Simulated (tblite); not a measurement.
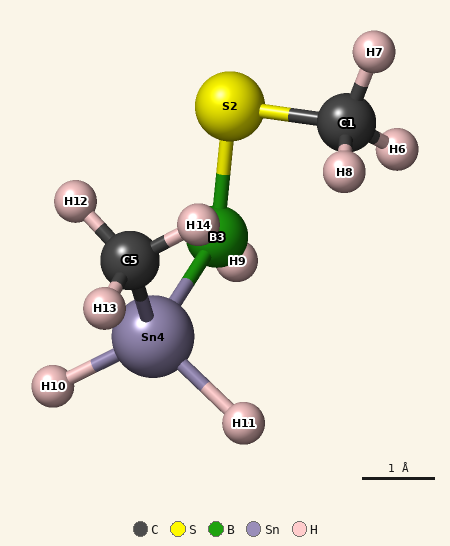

The input geometry (ball-and-stick view, seen at a tilt; atoms are numbered from 1 in the order of the input). Sticks mark near contacts. Bond lengths as drawn: B–H 1.17 Å, B–S 1.89 Å, B–Sn 2.24 Å, C–H 1.07 to 1.16 Å, C–S 1.77 Å, C–Sn 2.13 Å and H–Sn 1.68 to 1.79 Å.

## Energy and gradient calculation of C2H9BSSn

System: C2H9BSSn, SMILES CS[BH][SnH2][CH3].
Method: IPEA1-xTB, R-SCC (tblite 0.8.0).

The geometry: force field.

**The input (job.py)**
```python
# IPEA1-xTB energy and gradient with ASE
import json
import numpy as np
from ase import Atoms
from tblite.ase import TBLite
from ase.units import kJ, mol as mol_
from ase.units import Debye

system = Atoms(
    symbols=["C", "S", "B", "Sn", "C", "H", "H", "H", "H", "H", "H", "H", "H", "H"],
    positions=[
        [-1.658400, -0.381800, 1.688300],
        [0.058800, -0.334300, 2.100000],
        [0.524600, -1.395200, 0.611700],
        [1.093300, -0.427500, -1.321600],
        [0.785100, 1.674500, -1.129400],
        [-2.100000, -1.359600, 1.675400],
        [-2.233900, 0.256000, 2.438500],
        [-1.826100, 0.143300, 0.672900],
        [0.602800, -2.555200, 0.773300],
        [2.668900, -0.804900, -1.757200],
        [-0.098900, -1.029800, -2.515800],
        [1.497600, 2.063400, -0.315600],
        [0.960200, 2.201800, -2.094800],
        [-0.287100, 1.920000, -0.796800],
    ],
)
start = system.get_positions()

system.calc = TBLite(method="IPEA1-xTB", max_iterations=100, mixer_damping=1.0)
print(f"Energy: {system.get_potential_energy() / (kJ / mol_):.6f} kJ/mol")
print(f"Dipole: {np.linalg.norm(system.get_dipole_moment()) / Debye:.4f} D")
for a, q in zip(system, system.get_charges()):
    print(f"{a.symbol}{a.index + 1} {q:+.4f}")
print("Forces (eV/angstrom):")
for a, F in zip(system, system.get_forces()):
    print(f"{a.symbol:<2} {F[0]:11.6f} {F[1]:11.6f} {F[2]:11.6f}")
json.dump(dict(energy=system.get_potential_energy(), forces=system.get_forces().tolist(), dipole=system.get_dipole_moment().tolist(), charges=system.get_charges().tolist(),
               symbols=system.get_chemical_symbols(), start=start.tolist(), final=system.positions.tolist()), open("results.json", "w"))
```

Command:
```bash
python job.py
```

**The program's output**
```
------------------------------------------------------------
  cycle        total energy    energy error   density error
------------------------------------------------------------
      1     -17.55256547502  -1.7736323E+01   4.0393359E-01
      2     -15.36489405821   2.1876714E+00   6.3803561E-01
      3     -17.17120853305  -1.8063145E+00   3.1408440E-01
      4     -17.56365066102  -3.9244213E-01   1.2887523E-01
      5     -17.58443368112  -2.0783020E-02   1.1621416E-01
      6     -17.58872535511  -4.2916740E-03   1.0193512E-01
      7     -17.60807994668  -1.9354592E-02   7.1816169E-02
      8     -17.62396265079  -1.5882704E-02   1.1725696E-02
      9     -17.62304832328   9.1432751E-04   2.1289025E-02
     10     -17.62452387923  -1.4755560E-03   1.6693471E-03
     11     -17.62449949703   2.4382202E-05   3.1905918E-03
     12     -17.62453624516  -3.6748127E-05   1.4575617E-04
     13     -17.62453628159  -3.6430276E-08   1.1568154E-04
     14     -17.62453633046  -4.8868685E-08   6.4897161E-06
------------------------------------------------------------

 total:                                   0.019 sec
Energy: -46273.213769 kJ/mol
Dipole: 1.7045 D
C1 -0.0117
S2 -0.1634
B3 +0.0209
Sn4 -0.0167
C5 -0.0852
H6 +0.0501
H7 +0.0522
H8 +0.0409
H9 -0.0071
H10 +0.0227
H11 -0.0152
H12 +0.0411
H13 +0.0357
H14 +0.0357
Forces (eV/angstrom):
C    -2.665103    3.019091   -1.272553
S     1.308056   -0.905380   -0.454594
B     0.191950    1.085440    0.521904
Sn   -1.206265   -1.477366   -0.833077
C    -0.445233    1.667346    0.944811
H     0.072108   -0.628837   -0.025177
H     1.300298   -1.111231   -1.070534
H     0.305623   -1.185758    1.792260
H    -0.244393   -0.603331    0.587330
H    -0.753385    0.126638   -0.118866
H     1.583112    0.593340    0.979731
H    -1.360973   -0.253805   -1.626372
H    -0.059227    0.009293    1.117058
H     1.973431   -0.335439   -0.541920
```

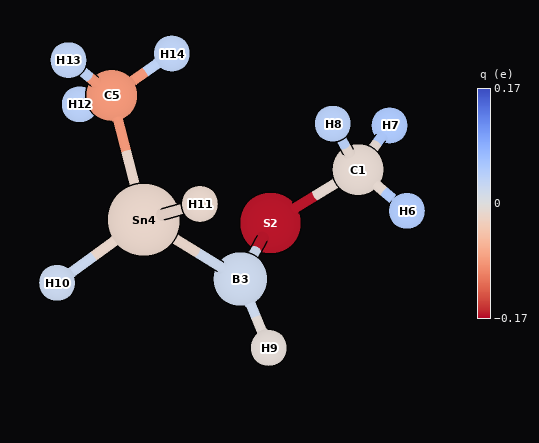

Mulliken charges, as the colour of each atom (ball-and-stick view, seen at a tilt; atoms are numbered from 1 in the order of the input). By element: C −0.09 to −0.01, S −0.16, B +0.02, Sn −0.02 and H −0.02 to +0.05 e.

**Key numbers**

| quantity | value |
| --- | --- |
| outcome | converged |
| total energy | −17.624536 hartree |
| largest force | 4.223 eV/Å |
| dipole moment | 1.70 D |
| hardware | 1 thread of Intel Xeon @ 2.50GHz (Skylake/Cascade Lake), 189 GiB of memory available, shared host |
| peak memory | 0.11 GiB |

**Remarks**

Settings chosen away from the usual ones: mixer_damping.

Timing: the tblite run behind this (14 atoms in its input) needed 0.3 s (wall time) on one thread of Intel Xeon at 2.5 GHz (Skylake/Cascade Lake). The machine was shared with other jobs.
